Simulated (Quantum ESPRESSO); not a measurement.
# 1T-HfS2, 1 layer, rectangular cell: a series in strain along the second axis, part 4 of 8

Aim: how the results for 1T-HfS2, 1 layer, rectangular cell change with strain along the second axis.

Quantum ESPRESSO 7.5; plane-wave DFT, PBE, GBRV ultrasoft pseudopotentials.

So far. Step 2 (Relaxing cell and ions of the reference):  The last row is no step: it is a fresh SCF in the final cell with a new plane-wave basis, +1 meV from the row before. Step 3 (Relaxing the ions, -4 %): The relaxation lowers the energy by 6 meV an atom.

## 6. Bands along a path, -4 %

Bands along a path place the edges.

Contents of m0.bands.in:

```
&control
  prefix = 'm0.bands'
  outdir = './out'
  pseudo_dir = './pseudo'
  calculation = 'bands'
/
&system
  ibrav = 0
  nat = 6
  ntyp = 2
  ecutwfc = 40
  ecutrho = 200
  occupations = 'smearing'
  smearing = 'fd'
  degauss = 0.002
  nbnd = 30
/
&electrons
  conv_thr = 1e-07
  mixing_beta = 0.4
  electron_maxstep = 120
  mixing_mode = 'plain'
/
ATOMIC_SPECIES
  S   32.0600  s_pbe_v1.4.uspp.F.UPF
  Hf  178.4900  hf_pbe_v1.uspp.F.UPF
CELL_PARAMETERS angstrom
  3.65470642900000 0.00000000000000 0.00000000000000
  0.00000000000000 6.07445248800000 0.00000000000000
  0.00000000000000 0.00000000000000 18.21215919100000
ATOMIC_POSITIONS crystal
  S   0.500000000000 0.163216676900 0.418932689700
  S   0.000000000000 0.663216682100 0.418932692500
  Hf  0.000000000000 0.000000000000 0.500000000000
  Hf  0.500000000000 0.500000000000 0.500000000000
  S   0.000000000000 0.336783317800 0.581067307500
  S   0.500000000000 0.836783323000 0.581067310300
K_POINTS crystal_b
5
  0.0000000000 0.0000000000 0.0000000000 12
  0.5000000000 0.0000000000 0.0000000000 12
  0.5000000000 0.5000000000 0.0000000000 12
  0.0000000000 0.5000000000 0.0000000000 12
  0.0000000000 0.0000000000 0.0000000000 1
```

On the command line:

```
$ cp -r out/m0.scf.save out/m0.bands.save
$ cp out/m0.scf.xml out/m0.bands.xml
$ OMP_NUM_THREADS=1 mpirun -n 4 pw.x -nk 4 -in m0.bands.in > m0.bands.out
```

What it wrote:

```text
[banner, memory and clock lines left out]
Program PWSCF v.7.5 starts

          URL

     Atomic positions and unit cell read from directory:
     ./out/m0.bands.save/

     Found identity + ( -0.5000 -0.5000  0.0000) symmetry
     This is a supercell, fractional translations are disabled
     Message from routine setup:
     using ibrav=0 with symmetry is DISCOURAGED, use correct ibrav instead

     G-vector sticks info

     bravais-lattice index     =            0
     lattice parameter (alat)  =       6.9064  a.u.
     unit-cell volume          =    2728.4605 (a.u.)^3
     number of atoms/cell      =            6
     number of atomic types    =            2
     number of electrons       =        48.00
     number of Kohn-Sham states=           30
     kinetic-energy cutoff     =      40.0000  Ry
     charge density cutoff     =     200.0000  Ry
     Exchange-correlation= SLA  PW   PBE  PBE
                           (   1   4   3   4   0   0   0)

     celldm(1)=   6.906394  celldm(2)=   0.000000  celldm(3)=   0.000000
     celldm(4)=   0.000000  celldm(5)=   0.000000  celldm(6)=   0.000000

     crystal axes: (cart. coord. in units of alat)
               a(1) = (   1.000000   0.000000   0.000000 )
               a(2) = (   0.000000   1.662090   0.000000 )
               a(3) = (   0.000000   0.000000   4.983207 )

     reciprocal axes: (cart. coord. in units 2 pi/alat)
               b(1) = (  1.000000  0.000000  0.000000 )
               b(2) = (  0.000000  0.601652  0.000000 )
               b(3) = (  0.000000  0.000000  0.200674 )

     PseudoPot. # 1 for S  read from file:
     ./pseudo/s_pbe_v1.4.uspp.F.UPF
     Pseudo is Ultrasoft + core correction, Zval =  6.0
     Generated by new atomic code, or converted to UPF format
     Using radial grid of  907 points,  6 beta functions with:
                l(1) =   0
                l(2) =   0
                l(3) =   1
                l(4) =   1
                l(5) =   2
                l(6) =   2
     Q(r) pseudized with  8 coefficients,  rinner =    1.300   1.300   1.300
                                                       1.300   1.300

     PseudoPot. # 2 for Hf read from file:
     ./pseudo/hf_pbe_v1.uspp.F.UPF
     Pseudo is Ultrasoft + core correction, Zval = 12.0
     Generated by new atomic code, or converted to UPF format
     Using radial grid of  921 points,  8 beta functions with:
                l(1) =   0
                l(2) =   0
                l(3) =   0
                l(4) =   1
                l(5) =   1
                l(6) =   2
                l(7) =   2
                l(8) =   3
     Q(r) pseudized with  6 coefficients,  rinner =    1.200   1.200   1.200
                                                       1.200   1.200   1.200
                                                       1.200

     atomic species   valence    mass     pseudopotential
     S                 6.00    32.06000     S ( 1.00)
     Hf               12.00   178.49000     Hf( 1.00)

      4 Sym. Ops., with inversion, found

   Cartesian axes

     site n.     atom                  positions (alat units)
         1        S      tau(   1) = (   0.5000000   0.2712809   2.0876284  )
         2        S      tau(   2) = (   0.0000000   1.1023261   2.0876284  )
         3        Hf     tau(   3) = (   0.0000000   0.0000000   2.4916036  )
         4        Hf     tau(   4) = (   0.5000000   0.8310452   2.4916036  )
         5        S      tau(   5) = (   0.0000000   0.5597643   2.8955788  )
         6        S      tau(   6) = (   0.5000000   1.3908095   2.8955788  )

     number of k points=    49  Fermi-Dirac smearing, width (Ry)=  0.0020
                       cart. coord. in units 2pi/alat
        k(    1) = (   0.0000000   0.0000000   0.0000000), wk =   0.0408163
        k(    2) = (   0.0416667   0.0000000   0.0000000), wk =   0.0408163
        k(    3) = (   0.0833333   0.0000000   0.0000000), wk =   0.0408163
        k(    4) = (   0.1250000   0.0000000   0.0000000), wk =   0.0408163
        k(    5) = (   0.1666667   0.0000000   0.0000000), wk =   0.0408163
        k(    6) = (   0.2083333   0.0000000   0.0000000), wk =   0.0408163
        k(    7) = (   0.2500000   0.0000000   0.0000000), wk =   0.0408163
        k(    8) = (   0.2916667   0.0000000   0.0000000), wk =   0.0408163
        k(    9) = (   0.3333333   0.0000000   0.0000000), wk =   0.0408163
        k(   10) = (   0.3750000   0.0000000   0.0000000), wk =   0.0408163
        k(   11) = (   0.4166667   0.0000000   0.0000000), wk =   0.0408163
        k(   12) = (   0.4583333   0.0000000   0.0000000), wk =   0.0408163
        k(   13) = (   0.5000000   0.0000000   0.0000000), wk =   0.0408163
        k(   14) = (   0.5000000   0.0250688   0.0000000), wk =   0.0408163
        k(   15) = (   0.5000000   0.0501377   0.0000000), wk =   0.0408163
        k(   16) = (   0.5000000   0.0752065   0.0000000), wk =   0.0408163
        k(   17) = (   0.5000000   0.1002753   0.0000000), wk =   0.0408163
        k(   18) = (   0.5000000   0.1253442   0.0000000), wk =   0.0408163
        k(   19) = (   0.5000000   0.1504130   0.0000000), wk =   0.0408163
        k(   20) = (   0.5000000   0.1754818   0.0000000), wk =   0.0408163
        k(   21) = (   0.5000000   0.2005507   0.0000000), wk =   0.0408163
        k(   22) = (   0.5000000   0.2256195   0.0000000), wk =   0.0408163
        k(   23) = (   0.5000000   0.2506883   0.0000000), wk =   0.0408163
        k(   24) = (   0.5000000   0.2757572   0.0000000), wk =   0.0408163
        k(   25) = (   0.5000000   0.3008260   0.0000000), wk =   0.0408163
        k(   26) = (   0.4583333   0.3008260   0.0000000), wk =   0.0408163
        k(   27) = (   0.4166667   0.3008260   0.0000000), wk =   0.0408163
        k(   28) = (   0.3750000   0.3008260   0.0000000), wk =   0.0408163
        k(   29) = (   0.3333333   0.3008260   0.0000000), wk =   0.0408163
        k(   30) = (   0.2916667   0.3008260   0.0000000), wk =   0.0408163
        k(   31) = (   0.2500000   0.3008260   0.0000000), wk =   0.0408163
        k(   32) = (   0.2083333   0.3008260   0.0000000), wk =   0.0408163
        k(   33) = (   0.1666667   0.3008260   0.0000000), wk =   0.0408163
        k(   34) = (   0.1250000   0.3008260   0.0000000), wk =   0.0408163
        k(   35) = (   0.0833333   0.3008260   0.0000000), wk =   0.0408163
        k(   36) = (   0.0416667   0.3008260   0.0000000), wk =   0.0408163
        k(   37) = (   0.0000000   0.3008260   0.0000000), wk =   0.0408163
        k(   38) = (   0.0000000   0.2757572   0.0000000), wk =   0.0408163
        k(   39) = (   0.0000000   0.2506883   0.0000000), wk =   0.0408163
[...]
-4.2582  -4.2582  -4.1024  -4.1024  -3.2585  -3.2585  -2.7582  -2.7582
    -0.6909  -0.6909   2.2085   2.2085   2.8052   2.8052

          k = 0.4167 0.3008 0.0000 ( 11716 PWs)   bands (ev):

   -63.7150 -63.7150 -32.4885 -32.4885 -32.3547 -32.3547 -32.3171 -32.3171
   -13.6249 -13.6248 -13.1747 -13.1747  -6.5586  -6.5586  -5.0326  -5.0326
    -4.2434  -4.2434  -4.1062  -4.1062  -3.2240  -3.2240  -2.8397  -2.8397
    -0.6038  -0.6038   2.1258   2.1258   2.7849   2.7849

          k = 0.3750 0.3008 0.0000 ( 11678 PWs)   bands (ev):

   -63.7152 -63.7152 -32.4792 -32.4792 -32.3562 -32.3562 -32.3175 -32.3175
   -13.6301 -13.6301 -13.2344 -13.2344  -6.3953  -6.3953  -5.0926  -5.0926
    -4.2374  -4.2374  -4.1361  -4.1361  -3.1465  -3.1465  -2.9528  -2.9528
    -0.4706  -0.4706   1.9841   1.9841   2.7535   2.7535

          k = 0.3333 0.3008 0.0000 ( 11664 PWs)   bands (ev):

   -63.7155 -63.7155 -32.4674 -32.4674 -32.3581 -32.3581 -32.3180 -32.3180
   -13.6467 -13.6467 -13.2992 -13.2992  -6.1852  -6.1852  -5.1452  -5.1452
    -4.2862  -4.2862  -4.1539  -4.1539  -3.1076  -3.1076  -2.9974  -2.9974
    -0.3027  -0.3027   1.7904   1.7904   2.7135   2.7135

          k = 0.2917 0.3008 0.0000 ( 11646 PWs)   bands (ev):

   -63.7159 -63.7159 -32.4538 -32.4538 -32.3602 -32.3601 -32.3184 -32.3184
   -13.6844 -13.6844 -13.3523 -13.3523  -5.9468  -5.9468  -5.1835  -5.1835
    -4.3993  -4.3993  -4.1252  -4.1252  -3.2305  -3.2305  -2.8569  -2.8569
    -0.1093  -0.1093   1.5570   1.5570   2.6645   2.6645

          k = 0.2500 0.3008 0.0000 ( 11648 PWs)   bands (ev):

   -63.7163 -63.7163 -32.4398 -32.4398 -32.3621 -32.3621 -32.3185 -32.3185
   -13.7470 -13.7470 -13.3830 -13.3830  -5.7048  -5.7048  -5.2098  -5.2098
    -4.5204  -4.5204  -4.0676  -4.0676  -3.3514  -3.3514  -2.7095  -2.7095
     0.1024   0.1024   1.2950   1.2950   2.5998   2.5998

          k = 0.2083 0.3008 0.0000 ( 11602 PWs)   bands (ev):

   -63.7166 -63.7166 -32.4265 -32.4265 -32.3636 -32.3636 -32.3182 -32.3182
   -13.8253 -13.8253 -13.3942 -13.3942  -5.4894  -5.4894  -5.2358  -5.2358
    -4.6070  -4.6070  -3.9885  -3.9885  -3.4434  -3.4434  -2.5853  -2.5853
     0.3258   0.3258   1.0143   1.0143   2.5063   2.5063

          k = 0.1667 0.3008 0.0000 ( 11610 PWs)   bands (ev):

   -63.7170 -63.7170 -32.4154 -32.4154 -32.3644 -32.3644 -32.3173 -32.3173
   -13.9053 -13.9053 -13.3946 -13.3946  -5.3331  -5.3331  -5.2714  -5.2714
    -4.6277  -4.6277  -3.9281  -3.9281  -3.4566  -3.4566  -2.4981  -2.4981
     0.5297   0.5297   0.7515   0.7515   2.3783   2.3783

          k = 0.1250 0.3008 0.0000 ( 11594 PWs)   bands (ev):

   -63.7173 -63.7173 -32.4073 -32.4073 -32.3642 -32.3642 -32.3159 -32.3159
   -13.9764 -13.9764 -13.3905 -13.3905  -5.3474  -5.3474  -5.2092  -5.2092
    -4.5825  -4.5825  -3.9519  -3.9519  -3.3357  -3.3357  -2.4502  -2.4502
     0.3825   0.3825   0.8493   0.8493   2.2235   2.2235

          k = 0.0833 0.3008 0.0000 ( 11600 PWs)   bands (ev):

   -63.7175 -63.7175 -32.4023 -32.4023 -32.3634 -32.3634 -32.3142 -32.3142
   -14.0314 -14.0314 -13.3857 -13.3857  -5.4060  -5.4060  -5.1445  -5.1445
    -4.4963  -4.4963  -4.0389  -4.0389  -3.1392  -3.1392  -2.4339  -2.4339
     0.1200   0.1200   1.0927   1.0928   2.0484   2.0484

          k = 0.0417 0.3008 0.0000 ( 11584 PWs)   bands (ev):

   -63.7177 -63.7177 -32.3998 -32.3998 -32.3626 -32.3626 -32.3128 -32.3128
   -14.0660 -14.0660 -13.3822 -13.3822  -5.4480  -5.4480  -5.1087  -5.1087
    -4.3897  -4.3897  -4.1491  -4.1491  -2.9651  -2.9650  -2.4355  -2.4355
    -0.0786  -0.0786   1.3331   1.3331   1.8589   1.8589

          k = 0.0000 0.3008 0.0000 ( 11580 PWs)   bands (ev):

   -63.7177 -63.7177 -32.3991 -32.3991 -32.3622 -32.3622 -32.3122 -32.3122
   -14.0778 -14.0778 -13.3810 -13.3810  -5.4629  -5.4629  -5.0972  -5.0972
    -4.2928  -4.2928  -4.2474  -4.2474  -2.8943  -2.8943  -2.4391  -2.4391
    -0.1541  -0.1540   1.4871   1.4871   1.7235   1.7235

          k = 0.0000 0.2758 0.0000 ( 11564 PWs)   bands (ev):

   -63.7183 -63.7171 -32.4125 -32.3883 -32.3610 -32.3607 -32.3162 -32.3082
   -14.1709 -13.9852 -13.3853 -13.3735  -5.4984  -5.4772  -5.0889  -5.0859
    -4.4005  -4.3018  -4.2906  -4.0377  -2.9473  -2.8285  -2.5068  -2.3911
    -0.2351  -0.0699   1.3543   1.6158   1.6273   1.8209

          k = 0.0000 0.2507 0.0000 ( 11591 PWs)   bands (ev):

   -63.7189 -63.7166 -32.4266 -32.3831 -32.3589 -32.3539 -32.3201 -32.3044
   -14.2620 -13.8963 -13.3876 -13.3613  -5.5776  -5.5324  -5.0914  -5.0421
    -4.4730  -4.3170  -4.2952  -3.7940  -2.9877  -2.7505  -2.5904  -2.3652
    -0.3109   0.0147   1.2171   1.5322   1.7409   1.9199

          k = 0.0000 0.2256 0.0000 ( 11615 PWs)   bands (ev):

   -63.7195 -63.7160 -32.4405 -32.3825 -32.3565 -32.3428 -32.3239 -32.3006
   -14.3492 -13.8149 -13.3886 -13.3420  -5.6936  -5.6083  -5.1107  -4.9736
    -4.4668  -4.3369  -4.3062  -3.5307  -3.0166  -2.6848  -2.6616  -2.3627
    -0.3800   0.0974   1.0760   1.4383   1.8625   2.0207

          k = 0.0000 0.2006 0.0000 ( 11625 PWs)   bands (ev):

   -63.7200 -63.7155 -32.4539 -32.3837 -32.3540 -32.3304 -32.3274 -32.2971
   -14.4308 -13.7452 -13.3889 -13.3132  -5.8361  -5.6901  -5.1278  -4.8889
    -4.4144  -4.3602  -4.3221  -3.2571  -3.0356  -2.7840  -2.5636  -2.3833
    -0.4415   0.1758   0.9317   1.3458   1.9807   2.1234

          k = 0.0000 0.1755 0.0000 ( 11643 PWs)   bands (ev):

   -63.7205 -63.7150 -32.4663 -32.3856 -32.3516 -32.3307 -32.3182 -32.2938
   -14.5055 -13.6906 -13.3888 -13.2738  -5.9901  -5.7701  -5.1300  -4.7931
    -4.3850  -4.3473  -4.3414  -3.0466  -2.9808  -2.8806  -2.4590  -2.4256
    -0.4954   0.2479   0.7861   1.2551   2.0947   2.2272

          k = 0.0000 0.1504 0.0000 ( 11649 PWs)   bands (ev):

   -63.7210 -63.7145 -32.4775 -32.3875 -32.3493 -32.3337 -32.3069 -32.2908
   -14.5723 -13.6513 -13.3884 -13.2252  -6.1423  -5.8438  -5.1158  -4.6899
    -4.4099  -4.3621  -4.2861  -3.0518  -2.9667  -2.7083  -2.4865  -2.3509
    -0.5416   0.3123   0.6418   1.1672   2.2030   2.3309

          k = 0.0000 0.1253 0.0000 ( 11647 PWs)   bands (ev):

   -63.7213 -63.7141 -32.4873 -32.3893 -32.3473 -32.3362 -32.2968 -32.2882
   -14.6303 -13.6250 -13.3879 -13.1721  -6.2830  -5.9089  -5.0877  -4.5833
    -4.4335  -4.3826  -4.2438  -3.0530  -3.0348  -2.5613  -2.4472  -2.2431
    -0.5805   0.3668   0.5026   1.0837   2.3034   2.4322

          k = 0.0000 0.1003 0.0000 ( 11631 PWs)   bands (ev):

   -63.7217 -63.7138 -32.4956 -32.3908 -32.3456 -32.3384 -32.2882 -32.2859
   -14.6787 -13.6082 -13.3875 -13.1201  -6.4057  -5.9636  -5.0494  -4.4781
    -4.4544  -4.4015  -4.2272  -3.0799  -3.0519  -2.6439  -2.2062  -2.1402
    -0.6123   0.3734   0.4090   1.0078   2.3929   2.5273

          k = 0.0000 0.0752 0.0000 ( 11633 PWs)   bands (ev):

   -63.7219 -63.7135 -32.5022 -32.3921 -32.3443 -32.3401 -32.2842 -32.2814
   -14.7169 -13.5979 -13.3871 -13.0744  -6.5055  -6.0071  -5.0059  -4.4718
    -4.4173  -4.3805  -4.2349  -3.1030  -3.0498  -2.7261  -2.0484  -1.9960
    -0.6371   0.2606   0.4360   0.9444   2.4680   2.6110

          k = 0.0000 0.0501 0.0000 ( 11629 PWs)   bands (ev):

   -63.7221 -63.7133 -32.5069 -32.3930 -32.3433 -32.3414 -32.2829 -32.2764
   -14.7445 -13.5917 -13.3868 -13.0390  -6.5792  -6.0386  -4.9639  -4.4847
    -4.4293  -4.2992  -4.2576  -3.1103  -3.0476  -2.7979  -1.9746  -1.8298
    -0.6550   0.1715   0.4470   0.8988   2.5251   2.6773

          k = 0.0000 0.0251 0.0000 ( 11615 PWs)   bands (ev):

   -63.7222 -63.7132 -32.5099 -32.3935 -32.3427 -32.3421 -32.2821 -32.2733
   -14.7612 -13.5885 -13.3866 -13.0166  -6.6243  -6.0577  -4.9323  -4.4927
    -4.4367  -4.2808  -4.2440  -3.1103  -3.0461  -2.8478  -1.9263  -1.7218
    -0.6658   0.1139   0.4473   0.8730   2.5608   2.7200

          k = 0.0000 0.0000 0.0000 ( 11635 PWs)   bands (ev):

   -63.7223 -63.7132 -32.5109 -32.3937 -32.3425 -32.3424 -32.2818 -32.2723
   -14.7668 -13.5875 -13.3866 -13.0090  -6.6395  -6.0640  -4.9204  -4.4954
    -4.4392  -4.2905  -4.2243  -3.1095  -3.0455  -2.8659  -1.9094  -1.6842
    -0.6694   0.0939   0.4457   0.8650   2.5729   2.7348

     XML data file, pseudopotentials, collected wavefunctions

                                        0.00s GPU  (     575 calls)
```

Elapsed: 84 s, on 4 MPI ranks of Arm Neoverse V1, shared host; peak memory 0.58 GiB.

Band numbers count within the set of bands kept for display. The electronic bands at the labelled points (eV, zero at the highest filled level of the SCF mesh; v1 is the highest filled band, c1 the lowest empty one):

```
point     v4     v3     v2     v1    c1    c2    c3    c4
    Γ  -1.36  -1.18  -0.23   0.00  1.01  1.78  2.13  2.55
    X  -2.25  -2.25  -1.43  -1.43  2.57  2.57  2.96  2.96
    S  -1.58  -1.58  -1.04  -1.04  0.96  0.96  3.92  3.92
    Y  -1.21  -1.21  -0.75  -0.75  1.53  1.53  3.17  3.17
    Γ  -1.36  -1.18  -0.23   0.00  1.01  1.78  2.13  2.55
```

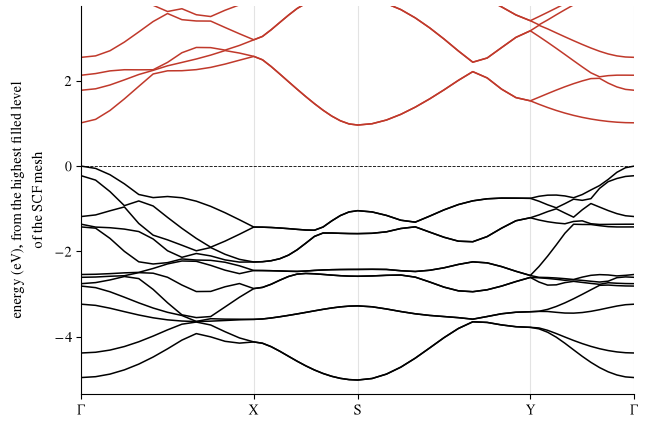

Electronic bands along the path; lines of filled and empty bands in two colours.

Along this path the valence top lies at Γ and the conduction bottom at S.

[end of part 4 of 8]

[Logs are printed without paths, hosts, clocks, repeated set-up lines and the standing remarks that a program may print on its own settings, such as how far it seeks lower states.]

[Hosts, paths, dates, database ids (printed as entryN), source tags and the programs' standing remarks are cut or masked in the printed files.]

[Maps of the electrostatic potential energy from the unnamed code leave out the sawtooth potential of an applied field or a dipole correction, so their vacuum need not be flat; planar profiles and work functions include it.]
